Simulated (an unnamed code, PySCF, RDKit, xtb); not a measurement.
# Solving MgSiPBr, step by step, part 2 of 2

Task: start from the formula MgSiPBr, draw up candidate structures, narrow them down in stages, and characterise the one that lies lowest at 400 K.

xtb, the unnamed code and PySCF; isolated molecules. The steps go on from the part before.

## Step 12: Density, orbitals and dipole (PBE0/def2-TZVPD)

The input, input.yaml:

```yaml
crystal:
  periodic: [false, false, false]
  atoms:
    - {symbol: Br, position_ang: [-2.539743, 0.576935, -0.984562]}
    - {symbol: Mg, position_ang: [-0.407253, 0.486319, -0.007586]}
    - {symbol: P, position_ang: [1.612208, 0.576692, 1.354601]}
    - {symbol: Si, position_ang: [2.437528, -0.282086, -0.308133]}
basis:
  gaussian:
    orbitals: def2-TZVPD
hamiltonian:
  xc: pbe0
output: {forces: true, orbitals: {seedname: orbitals}}
```

Launch:

```console
dft run input.yaml --threads 2 --pin off --max-ram 4350MiB --events-out events.jsonl --progress --plain --runs-dir runs
```

The log of the run, cut to the lines that bear on the results:

```text
Warning: RAYON_NUM_THREADS=2 ignored (pool sized by the plan → 2); use --threads N
Functional definition: PBE0
  name "PBE0"
[...]
1368 factors; their error is unknown
[...]
mean field -92641.72166088 eV, -3404.5204762229 hartree, gradient 1.7e-5 eV, S^2 0.000000; 0 other end points of the search recorded, 0 dependent functions left out
[...]
reference -92641.72169997 eV, -3404.5204776596 hartree; 38, 38 occupied and 140, 140 virtual orbitals, 1368 factors
Total energy: -92641.72169997 eV, -3404.5204776596 hartree
Atom 0 at    -2.539743     0.576935    -0.984562 Å, force     0.160761    -0.010548     0.064371 eV/Å
Atom 1 at    -0.407253     0.486319    -0.007586 Å, force     0.025867     0.002424     0.020760 eV/Å
Atom 2 at     1.612208     0.576692     1.354601 Å, force    -0.019020    -0.116362    -0.299104 eV/Å
Atom 3 at     2.437528    -0.282086    -0.308133 Å, force    -0.167609     0.124486     0.213973 eV/Å
Dipole moment:     0.339456    -0.055238     0.054270 e Å
```

It took 7.5 s on 2 threads of Arm Neoverse V1, shared host; peak memory 0.56 GiB.

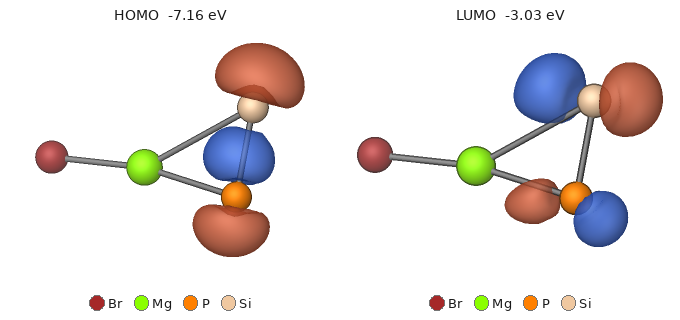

Frontier orbitals of this run, surfaces at ±0.2 Å^-3/2.

## Step 13: Frequencies after a tight-binding relaxation (GFN2-xTB)

The input, start.xyz:

```xyz
4
c931
Br    -2.539743     0.576935    -0.984562
Mg    -0.407253     0.486319    -0.007586
P      1.612208     0.576692     1.354601
Si     2.437528    -0.282086    -0.308133
```

Launch:

```console
xtb start.xyz --gfn 2 --ohess tight
```

The log of the run, cut to the lines that bear on the results:

```text
* xtb version 6.7.1
[...]
          :  # basis functions                  40          :
[...]
          :  # electrons                        18          :
[...]
          :  Hamiltonian                  GFN2-xTB          :
[...]
          :  net charge                          0          :
          :  unpaired electrons                  0          :
[...]
   *** convergence criteria satisfied after 19 iterations ***
[...]
   *** GEOMETRY OPTIMIZATION CONVERGED AFTER 15 ITERATIONS ***
[...]
   *** convergence criteria satisfied after 3 iterations ***
[...]
         ::                     SUMMARY                     ::
         :::::::::::::::::::::::::::::::::::::::::::::::::::::
         :: total energy              -8.917391743431 Eh    ::
         :: gradient norm              0.000073538937 Eh/a0 ::
         :: HOMO-LUMO gap              2.113803131222 eV    ::
         ::.................................................::
         :: SCC energy                -8.944042518064 Eh    ::
         :: -> isotropic ES            0.052535629700 Eh    ::
         :: -> anisotropic ES          0.005849507674 Eh    ::
         :: -> anisotropic XC         -0.020239637387 Eh    ::
         :: -> dispersion             -0.004218278421 Eh    ::
         :: repulsion energy           0.026650774633 Eh    ::
         :: add. restraining           0.000000000000 Eh    ::
         :: total charge               0.000000000000 e     ::
         :::::::::::::::::::::::::::::::::::::::::::::::::::::
[...]
         9        2.0000           -0.3427019              -9.3254 (HOMO)
        10                         -0.2650214              -7.2116 (LUMO)
[...]
     #   Z          covCN         q      C6AA      α(0)
     1  35          0.754    -0.426   196.553    22.602
     2  12          2.395     0.405   106.740    24.088
     3  15          1.786    -0.340   197.616    26.552
     4  14          1.729     0.361   186.394    29.019
[...]
molecular dipole:
                 x           y           z       tot (Debye)
 q only:        1.178      -0.172       0.238
   full:        1.252       0.046       0.819       3.805
molecular quadrupole (traceless):
[...]
          | TOTAL ENERGY               -8.917391743370 Eh   |
          | TOTAL ENTHALPY             -8.906775496999 Eh   |
          | TOTAL FREE ENERGY          -8.946817034567 Eh   |
          | GRADIENT NORM               0.000072781161 Eh/α |
[...]
```

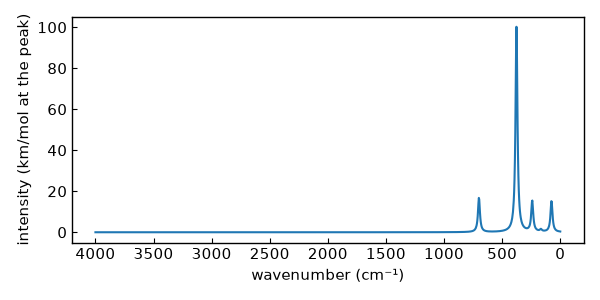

Harmonic infrared spectrum, unscaled, lines broadened by 10 cm⁻¹.

## Step 14: Electronic excitations (TD-CAM-B3LYP/def2-SVPD)

An in-house driver calls PySCF's response routines at TD-CAM-B3LYP/def2-SVPD; it has no typed input.

The log of the run:

```text
coarse grid: 26392 points
cycle   1  E = -3404.6535943760  dE = -8.664e-01  |g| = 3.458e-01  |ddm| = 2.487e+00
cycle   2  E = -3404.6283019635  dE =  2.529e-02  |g| = 4.434e-01  |ddm| = 1.231e+00
cycle   3  E = -3404.7066556150  dE = -7.835e-02  |g| = 6.865e-02  |ddm| = 7.115e-01
cycle   4  E = -3404.7084471239  dE = -1.792e-03  |g| = 2.505e-02  |ddm| = 1.479e-01
cycle   5  E = -3404.7086797480  dE = -2.326e-04  |g| = 7.582e-03  |ddm| = 4.102e-02
cycle   6  E = -3404.7087016218  dE = -2.187e-05  |g| = 1.052e-03  |ddm| = 1.724e-02
cycle   7  E = -3404.7087033096  dE = -1.688e-06  |g| = 3.655e-04  |ddm| = 4.508e-03
final grid: 48456 points
cycle   8  E = -3404.7086810451  dE = -1.815e-07  |g| = 2.374e-04  |ddm| = 1.137e-03
cycle   9  E = -3404.7086810765  dE = -3.139e-08  |g| = 1.797e-04  |ddm| = 5.949e-04
cycle  10  E = -3404.7086810860  dE = -9.471e-09  |g| = 4.889e-05  |ddm| = 2.281e-04
cycle  11  E = -3404.7086810893  dE = -3.287e-09  |g| = 4.118e-05  |ddm| = 1.802e-04
cycle  12  E = -3404.7086810906  dE = -1.367e-09  |g| = 8.839e-06  |ddm| = 1.043e-04
cycle  13  E = -3404.7086810907  dE = -6.958e-11  |g| = 2.005e-06  |ddm| = 2.367e-05
converged SCF energy = -3404.7086810907

Static polarisability (au): isotropic 104.597, principal 80.441 105.757 127.591

Singlet excitations
state   eV       nm        f      main configurations
  1   2.6204    473.1   0.00012   H->L 0.98
  2   2.9073    426.5   0.00269   H-1->L 0.97
  3   3.7097    334.2   0.00531   H-1->L+1 0.99
  4   3.7949    326.7   0.00532   H->L+1 0.54, H-2->L 0.43
  5   4.5421    273.0   0.02699   H->L+2 0.95
  6   4.6911    264.3   0.00077   H-2->L+1 0.93
  7   4.7896    258.9   0.00191   H-1->L+2 0.94
  8   5.3477    231.8   0.00045   H-4->L 0.95

Triplet excitations (Tamm-Dancoff, eV): 2.0663 2.2993 2.7096
```

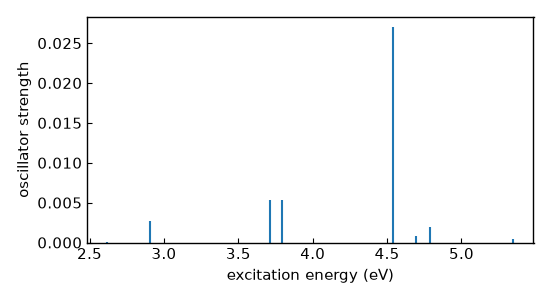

Vertical excitations as sticks.

The roots found:

```
excited state  energy (eV)  strength
            1        2.620    0.0001
            2        2.907    0.0027
            3        3.710    0.0053
            4        3.795    0.0053
            5        4.542    0.0270
            6        4.691    0.0008
            7        4.790    0.0019
            8        5.348    0.0004
```

## Step 15: NMR shieldings (GIAO PBE0/pcSseg-1)

An in-house driver calls PySCF's response routines at GIAO PBE0/pcSseg-1; it has no typed input.

The log of the run:

```text
coarse grid: 26392 points
cycle   1  E = -3404.1195590335  dE = -9.552e-01  |g| = 7.292e-01  |ddm| = 2.400e+00
cycle   2  E = -3403.9358722636  dE =  1.837e-01  |g| = 7.831e-01  |ddm| = 1.568e+00
cycle   3  E = -3404.0899850396  dE = -1.541e-01  |g| = 4.651e-01  |ddm| = 1.714e+00
cycle   4  E = -3404.1805390815  dE = -9.055e-02  |g| = 4.588e-02  |ddm| = 7.146e-01
cycle   5  E = -3404.1810727718  dE = -5.337e-04  |g| = 2.608e-02  |ddm| = 9.625e-02
cycle   6  E = -3404.1812695800  dE = -1.968e-04  |g| = 4.325e-03  |ddm| = 3.935e-02
cycle   7  E = -3404.1812747074  dE = -5.127e-06  |g| = 5.097e-04  |ddm| = 6.999e-03
final grid: 48456 points
cycle   8  E = -3404.1812902568  dE = -8.114e-08  |g| = 4.927e-04  |ddm| = 1.762e-03
cycle   9  E = -3404.1812902184  dE =  3.840e-08  |g| = 6.162e-04  |ddm| = 1.511e-03
cycle  10  E = -3404.1812903182  dE = -9.988e-08  |g| = 1.859e-04  |ddm| = 9.578e-04
cycle  11  E = -3404.1812903323  dE = -1.402e-08  |g| = 3.990e-05  |ddm| = 3.029e-04
cycle  12  E = -3404.1812903328  dE = -5.530e-10  |g| = 4.191e-06  |ddm| = 5.118e-05
converged SCF energy = -3404.1812903328

GIAO shielding tensors (ppm)
atom      isotropic    diamagn.    paramagn.     s11        s22        s33       span
  0 Br    2811.836    3124.592    -312.756   2519.715   2794.379   3121.415    601.700
  1 Mg     460.803     712.252    -251.449    325.736    351.005    705.669    379.933
  2 P     -260.637     969.939   -1230.576   -933.173   -784.346    935.608   1868.781
  3 Si    -369.588     878.584   -1248.172  -1151.314   -776.613    819.163   1970.476
```

Isotropic shieldings (absolute, not shifts; non-relativistic, which misses 10 ppm and more beside bromine and heavier atoms):

```
atoms  shielding (ppm)
  Br1           2811.8
  Mg2            460.8
   P3           -260.6
  Si4           -369.6
```

## Step 16: The cation at the same geometry (PBE0/def2-TZVPD)

input.yaml, as its differences from that of step 12:

```diff
@@ -10,4 +10,7 @@
     orbitals: def2-TZVPD
+total_charge: 1
 hamiltonian:
   xc: pbe0
-output: {forces: true, orbitals: {seedname: orbitals}}
+magnetization:
+  spin_polarized: true
+  initial_magnetization: 1
```

Launch:

```console
dft run input.yaml --threads 2 --pin off --max-ram 4350MiB --events-out events.jsonl --progress --plain --runs-dir runs
```

The log of the run, cut to the lines that bear on the results:

```text
Warning: RAYON_NUM_THREADS=2 ignored (pool sized by the plan → 2); use --threads N
[... 2 set-up lines as earlier in the session ...]
[...]
1368 factors; their error is unknown
[...]
mean field -92632.64329002 eV, -3404.1868522476 hartree, gradient 1.5e-6 eV, S^2 0.765631; 17 other end points of the search recorded, 0 dependent functions left out
reference -92632.64332688 eV, -3404.1868536021 hartree; 38, 37 occupied and 140, 141 virtual orbitals, 1368 factors
Total energy: -92632.64332688 eV, -3404.1868536021 hartree
```

Run time: 2.1 min. Hardware: 2 threads of Arm Neoverse V1, shared host; peak memory 1.1 GiB.

Difference from the parent: 9.08 eV.

## Step 17: The anion at the same geometry (PBE0/def2-TZVPD)

input.yaml, as its differences from that of step 16:

```diff
@@ -8,9 +8,6 @@
 basis:
-  gaussian:
-    orbitals: def2-TZVPD
-total_charge: 1
-hamiltonian:
-  xc: pbe0
-magnetization:
-  spin_polarized: true
-  initial_magnetization: 1
+  gaussian: {orbitals: def2-TZVPD}
+total_charge: -1
+magnetization: {spin_polarized: true, initial_magnetization: 1}
+hamiltonian: {xc: {name: PBE0}}
+scf: {lower_state_search: "off"}
```

Launch:

```console
dft run input.yaml --threads 2 --pin off --max-ram 4350MiB --events-out events.jsonl --progress --plain --runs-dir runs
```

The log of the run, cut to the lines that bear on the results:

```text
Warning: RAYON_NUM_THREADS=2 ignored (pool sized by the plan → 2); use --threads N
[... 2 set-up lines as earlier in the session ...]
[...]
1368 factors; their error is unknown
[...]
mean field -92643.12849904 eV, -3404.5721765717 hartree, gradient 8.5e-6 eV, S^2 0.759119; 0 other end points of the search recorded, 0 dependent functions left out
reference -92643.12853904 eV, -3404.5721780417 hartree; 39, 38 occupied and 139, 140 virtual orbitals, 1368 factors
Total energy: -92643.12853904 eV, -3404.5721780417 hartree
Checks for a lower state left out: stability, starts, cluster_reference, orbital_swaps, neighbouring_geometries, increment
```

Run time: 8.1 s. Hardware: 2 threads of Arm Neoverse V1, shared host; peak memory 0.67 GiB.

Parent less the species with the added electron: 1.41 eV.

## Step 18: The triplet at the same geometry (PBE0/def2-TZVPD)

input.yaml, as its differences from that of step 17:

```diff
@@ -9,5 +9,3 @@
   gaussian: {orbitals: def2-TZVPD}
-total_charge: -1
-magnetization: {spin_polarized: true, initial_magnetization: 1}
+magnetization: {spin_polarized: true, initial_magnetization: 2}
 hamiltonian: {xc: {name: PBE0}}
-scf: {lower_state_search: "off"}
```

Launch:

```console
dft run input.yaml --threads 2 --pin off --max-ram 4350MiB --events-out events.jsonl --progress --plain --runs-dir runs
```

The log of the run:

```text
Warning: RAYON_NUM_THREADS=2 ignored (pool sized by the plan → 2); use --threads N
[... 2 set-up lines as earlier in the session ...]
  parameter a = 0.25
  parameter kappa = 0.804
  parameter beta = 0.06672455060314922
  exchange = (1 - a)*pbe_x(kappa = kappa, mu = beta*pi^2/3) + a*exact_x
  correlation = pbe_c(beta = beta)
1368 factors; their error is unknown
mean field evaluation 1: about -92637.2340 eV, gradient 1.7e1 eV
mean field evaluation 2: about -92634.4395 eV, gradient 2.6e1 eV
mean field evaluation 4: about -92639.3272 eV, gradient 2.1e0 eV
mean field evaluation 8: about -92639.3540 eV, gradient 6.5e-2 eV
mean field evaluation 16: about -92639.7462 eV, gradient 1.9e-3 eV
mean field evaluation 32: about -92639.7462 eV, gradient 8.3e-6 eV
mean field -92639.74623487 eV, -3404.4478806562 hartree, gradient 8.3e-6 eV, S^2 2.015334; 6 other end points of the search recorded, 0 dependent functions left out
reference -92639.74627385 eV, -3404.4478820887 hartree; 39, 37 occupied and 139, 141 virtual orbitals, 1368 factors
Total energy: -92639.74627385 eV, -3404.4478820887 hartree
```

It took 38 s on 2 threads of Arm Neoverse V1, shared host; peak memory 1.1 GiB.

It lies 1.98 eV above the singlet.

## Step 19: Stability of the closed-shell solution (PBE0/def2-SVP)

The input, job.py:

```python
# BrMgPSi
from pyscf import gto, dft

system = gto.M(
    atom=[
    ('Br', (-2.539743, 0.576935, -0.984562)),
    ('Mg', (-0.407253, 0.486319, -0.007586)),
    ('P', (1.612208, 0.576692, 1.354601)),
    ('Si', (2.437528, -0.282086, -0.308133)),
],
    charge=0,
    max_memory=3100,
    basis='def2-svp',
    verbose=3,
)

mf = dft.RKS(system, xc='pbe0')
mf = mf.density_fit(auxbasis='def2-universal-jkfit')
mf.max_cycle = 100
mf.grids.level = 3
mf.kernel()
if not mf.converged:
    mf = mf.newton().run(mf.mo_coeff, mf.mo_occ)

e_tot = mf.e_tot
print('E(%s) = %.9f' % ('PBE0', e_tot))
mo_i, mo_e, stable_i, stable_e = mf.stability(internal=True, external=True, return_status=True)
print('stable: internal', stable_i, 'external', stable_e)
```

Launch:

```console
OMP_NUM_THREADS=2 python job.py
```

The log of the run:

```text
converged SCF energy = -3403.92172060214
E(PBE0) = -3403.921720602
<class 'pyscf.df.df_jk.DFRKS'> wavefunction is stable in the internal stability analysis
<class 'pyscf.df.df_jk.DFRKS'> wavefunction is stable in the real -> complex stability analysis
<class 'pyscf.df.df_jk.DFRKS'> wavefunction is stable in the RHF/RKS -> UHF/UKS stability analysis
stable: internal True external True
```

## Step 20: Results

This closing draws on all 2 parts.

| quantity | value |
| --- | --- |
| lowest structure found | [Br][Mg]1[Si][P]1 ‡, singlet, Cs |
| next finalist | P#[Si][Mg][Br], singlet, 19.7 kcal/mol higher in G |
| share at equilibrium, among the finalists | 100.0 % |
| funnel | 11 starts, 6 minima at GFN2-xTB, 9 screening runs, 3 relaxed, 3 ranked |
| harmonic wavenumbers, lowest and highest (PBE0-D3(BJ)/def2-SVP) | 70 and 662 cm⁻¹ |
| rotational constants, same geometry | 0.2743, 0.02129, 0.01976 cm⁻¹ |
| dipole moment (PBE0/def2-TZVPD) | 1.67 D |
| HOMO energy (PBE0/def2-TZVPD) | -7.16 eV |
| LUMO energy (PBE0/def2-TZVPD) | -3.03 eV |
| HOMO–LUMO gap (PBE0/def2-TZVPD) | 4.13 eV |
| lowest excitation (TD-CAM-B3LYP/def2-SVPD) | 2.62 eV (f = 0.000) |
| strongest of the states computed, same level | 4.54 eV (f = 0.027) |
| lowest triplet excitation, same level, Tamm-Dancoff | 2.07 eV |
| vertical ionisation energy | 9.08 eV |
| vertical electron affinity | 1.41 eV |
| vertical triplet less singlet | +1.98 eV |

**Reading.** `[Br][Mg]1[Si][P]1` ‡ comes out lowest. The next finalist is drawn with the same bonds, or is the same ion pair with the metal elsewhere. GFN2-xTB, HF/STO-3G, r2SCAN-D4/def2-SVP, PBE0-D3(BJ)/def2-SVP, HF/def2-TZVPP and MP2/def2-TZVPP already put its bonding pattern lowest among the structures in one piece. The search is not exhaustive (a finite list of starts, one conformer a finalist), so a lower isomer can't be ruled out. Bonds to the alkali or alkaline-earth atom are largely ionic, and its place along soft bends is ill-defined. The lowest isomer need not be the one that is made and kept in a bottle, which depends on barriers.

‡ marks the bonded skeleton alone, with all bonds drawn single: no Lewis structure was assigned that passes a check against the bond lengths.
